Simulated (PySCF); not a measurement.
**One shape, several levels: C6H9N (2,5-dimethylpyrrole)**

Wanted: a comparison of 5 runs (HF/STO-3G, HF/3-21G, B2PLYP/6-31G*, B3LYP/6-31G*, SCS-MP2/6-31G*) of C6H9N (2,5-dimethylpyrrole). Input form: a Python script.

The results are computed with PySCF 2.14.0.

1 further run of the same task is left out (set aside as unsound or not needed).

### 1 The molecule

C6H9N: 16 atoms, total charge 0, spin state singlet. SMILES: `Cc1ccc(C)[nH]1`. The C4–H12 distance was set to 1.930 Å, away from the relaxed value. At this shape a bond of the SMILES string is far longer than usual.

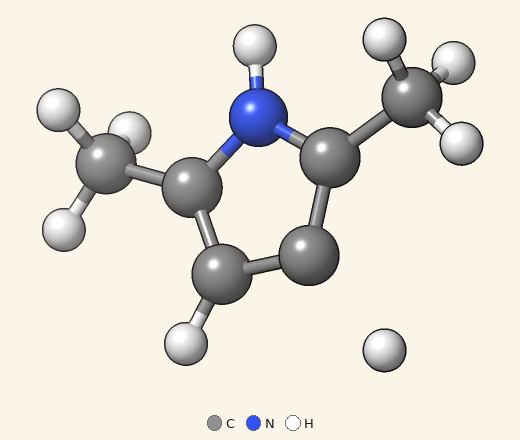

Viewed from a chosen angle; carbon grey, nitrogen blue, hydrogen white.

### 2 The energy at HF/STO-3G (run 1)

input.py reads:

```python
from pyscf import gto, scf

mol = gto.M(
    atom='''
C        1.468501       0.197290       2.864171
C        0.812611       0.072330       1.534061
C        0.955111      -0.861750       0.544321
C        0.088501      -0.501350      -0.510599
C       -0.561329       0.644080      -0.138899
C       -1.579679       1.466520      -0.847139
N       -0.112449       0.981290       1.105941
H        0.728801       0.191660       3.665991
H        2.149441      -0.634780       3.016791
H        2.036051       1.126390       2.934701
H        1.606531      -1.713170       0.565951
H       -0.138700      -1.451340      -2.175170
H       -1.211649       2.478280      -1.023169
H       -1.814169       1.014480      -1.806009
H       -2.498459       1.537730      -0.263349
H       -0.414409       1.785780       1.629871
''',
    basis='sto-3g',
    max_memory=1860,
    charge=0,
    verbose=4,
)

hf = scf.RHF(mol)
hf.conv_tol = 1e-10
hf.kernel()
if not hf.converged:
    hf = hf.newton().run(hf.mo_coeff, hf.mo_occ)

energy = hf.e_tot
print('E = %.10f Eh' % energy)
```

Run with:

```sh
$ OMP_NUM_THREADS=1 python input.py
```

Log:

```text
PySCF version 2.14.0

[... 72 lines left out ...]
converged SCF energy = -283.179327631306
E = -283.1793276313 Eh
```

Run time: 1.8 s. Hardware: 1 thread of Intel Xeon at 2.70GHz, shared host; peak memory 0.1 GiB.

### 3 The energy at HF/3-21G (run 2)

mol.xyz reads:

```xyz
16

C      1.468501     0.197290     2.864171
C      0.812611     0.072330     1.534061
C      0.955111    -0.861750     0.544321
C      0.088501    -0.501350    -0.510599
C     -0.561329     0.644080    -0.138899
C     -1.579679     1.466520    -0.847139
N     -0.112449     0.981290     1.105941
H      0.728801     0.191660     3.665991
H      2.149441    -0.634780     3.016791
H      2.036051     1.126390     2.934701
H      1.606531    -1.713170     0.565951
H     -0.138700    -1.451340    -2.175170
H     -1.211649     2.478280    -1.023169
H     -1.814169     1.014480    -1.806009
H     -2.498459     1.537730    -0.263349
H     -0.414409     1.785780     1.629871
```

run.py reads:

```python
from pyscf import gto

mol = gto.Mole()
mol.atom = 'mol.xyz'
mol.max_memory = 1860
mol.spin = 0
mol.basis = '3-21g'
mol.charge = 0
mol.verbose = 3
mol.build()

hf = mol.RHF()
hf.conv_tol = 1e-10
hf.kernel()
if not hf.converged:
    hf = hf.newton().run(hf.mo_coeff, hf.mo_occ)

e_final = hf.e_tot
print('E = %.10f Eh' % e_final)
```

Run with:

```sh
$ OMP_NUM_THREADS=1 python run.py
```

Log:

```text
converged SCF energy = -285.138503896961
E = -285.1385038970 Eh
```

It took 2.7 s on 1 thread of Intel Xeon at 2.70GHz, shared host; peak memory 0.16 GiB.

### 4 The energy at B2PLYP/6-31G(d) (spherical functions) (run 3)

run.py reads:

```python
from pyscf import gto, dft, mp

molecule = gto.Mole()
molecule.atom = [
    ('C', (1.468501, 0.197290, 2.864171)),
    ('C', (0.812611, 0.072330, 1.534061)),
    ('C', (0.955111, -0.861750, 0.544321)),
    ('C', (0.088501, -0.501350, -0.510599)),
    ('C', (-0.561329, 0.644080, -0.138899)),
    ('C', (-1.579679, 1.466520, -0.847139)),
    ('N', (-0.112449, 0.981290, 1.105941)),
    ('H', (0.728801, 0.191660, 3.665991)),
    ('H', (2.149441, -0.634780, 3.016791)),
    ('H', (2.036051, 1.126390, 2.934701)),
    ('H', (1.606531, -1.713170, 0.565951)),
    ('H', (-0.138700, -1.451340, -2.175170)),
    ('H', (-1.211649, 2.478280, -1.023169)),
    ('H', (-1.814169, 1.014480, -1.806009)),
    ('H', (-2.498459, 1.537730, -0.263349)),
    ('H', (-0.414409, 1.785780, 1.629871)),
]
molecule.spin = 0
molecule.charge = 0
molecule.verbose = 3
molecule.basis = '6-31g*'
molecule.max_memory = 1860
molecule.build()

mf = dft.RKS(molecule, xc='0.53*HF + 0.47*B88, 0.73*LYP')
mf.conv_tol = 1e-10
mf.grids.level = 5
mf.kernel()
if not mf.converged:
    mf = mf.newton().run(mf.mo_coeff, mf.mo_occ)

pt = mp.MP2(mf, frozen=7).run()
e_tot = mf.e_tot + 0.27 * pt.e_corr
print('PT2 part  %.8f' % (0.27 * pt.e_corr))
print('Final energy', e_tot)
```

Run with:

```sh
$ OMP_NUM_THREADS=1 python run.py
```

Log:

```text
converged SCF energy = -288.00709012539
E(RMP2) = -289.176847611727  E_corr = -1.1697574863366
E(SCS-RMP2) = -289.150452921817  E_corr = -1.14336279642686
PT2 part  -0.31583452
Final energy -288.32292464670087
```

Run time: 55 s. Hardware: 1 thread of Intel Xeon at 2.70GHz, shared host; peak memory 0.65 GiB.

Run 4 isn't shown in full; the table further down has it.

### 5 The energy at SCS-MP2/6-31G(d) (spherical functions) (run 5)

input.py reads:

```python
from pyscf import gto, scf, mp

mol = gto.M(
    atom='''
C      1.468501     0.197290     2.864171
C      0.812611     0.072330     1.534061
C      0.955111    -0.861750     0.544321
C      0.088501    -0.501350    -0.510599
C     -0.561329     0.644080    -0.138899
C     -1.579679     1.466520    -0.847139
N     -0.112449     0.981290     1.105941
H      0.728801     0.191660     3.665991
H      2.149441    -0.634780     3.016791
H      2.036051     1.126390     2.934701
H      1.606531    -1.713170     0.565951
H     -0.138700    -1.451340    -2.175170
H     -1.211649     2.478280    -1.023169
H     -1.814169     1.014480    -1.806009
H     -2.498459     1.537730    -0.263349
H     -0.414409     1.785780     1.629871
''',
    charge=0,
    max_memory=1860,
    basis='6-31g*',
    verbose=3,
)

calc0 = scf.RHF(mol)
calc0.conv_tol = 1e-10
calc0.kernel()
if not calc0.converged:
    calc0 = calc0.newton().run(calc0.mo_coeff, calc0.mo_occ)

pt = mp.MP2(calc0, frozen=7).run()
energy = calc0.e_tot + 1.2 * pt.e_corr_os + pt.e_corr_ss / 3
print('E = %.10f Eh' % energy)
```

Run with:

```sh
$ OMP_NUM_THREADS=1 python input.py
```

Log:

```text
converged SCF energy = -286.732276411026
E(RMP2) = -287.678074567353  E_corr = -0.945798156326523
E(SCS-RMP2) = -287.656685638933  E_corr = -0.924409227906925
E = -287.6566856389 Eh
```

Run time: 6.6 s. Hardware: 1 thread of Intel Xeon at 2.70GHz, shared host; peak memory 0.4 GiB.

### 6 All runs side by side

```
run                                 level  frozen core orbitals  integration grid  energy (Eh)  dipole moment (D) of the reference  HOMO energy (eV)  LUMO energy (eV)  wall time
  1                             HF/STO-3G                     –                 –  -283.179328                                2.31             -5.95              6.12      1.8 s
  2                              HF/3-21G                     –                 –  -285.138504                                2.94             -7.71              3.00      2.7 s
  3   B2PLYP/6-31G* (spherical functions)                     7                 5  -288.322925                                2.88             -6.24              0.29       55 s
  4    B3LYP/6-31G* (spherical functions)                     –                 5  -288.667193                                2.85             -5.23             -1.39       51 s
  5  SCS-MP2/6-31G* (spherical functions)                     7                 –  -287.656686                                3.01             -7.64              2.78      6.6 s
```

### 7 Results

| quantity | value |
| --- | --- |
| run 5: total energy | -287.65669 Eh |
| run 5: dipole moment (Hartree–Fock density) | 3.01 D |
| run 5: HOMO energy (Hartree–Fock orbitals) | -7.64 eV |
| run 5: LUMO energy (Hartree–Fock orbitals) | 2.78 eV |
| run 5: HOMO–LUMO gap (Hartree–Fock orbitals) | 10.41 eV |
| run 5: correlation energy (7 core orbitals frozen) | -924.4 mEh |

In words: Over runs 1, 2, 3, 4 the dipole moment (its size) runs from 2.31 D (HF/STO-3G) to 2.94 D (HF/3-21G). Over runs 1, 2, 3, 4 the HOMO–LUMO gap runs from 3.84 eV (B3LYP/6-31G*) to 12.08 eV (HF/STO-3G). The two ends differ in method and basis. Totals of different functionals can't be ranked against each other. In run 1 the basis is minimal, so the values are rough. In runs 1, 2, 3, 4, 5 a closed-shell determinant meets a far-stretched bond, which it describes badly. All runs together took 2 min, the longest 55 s.
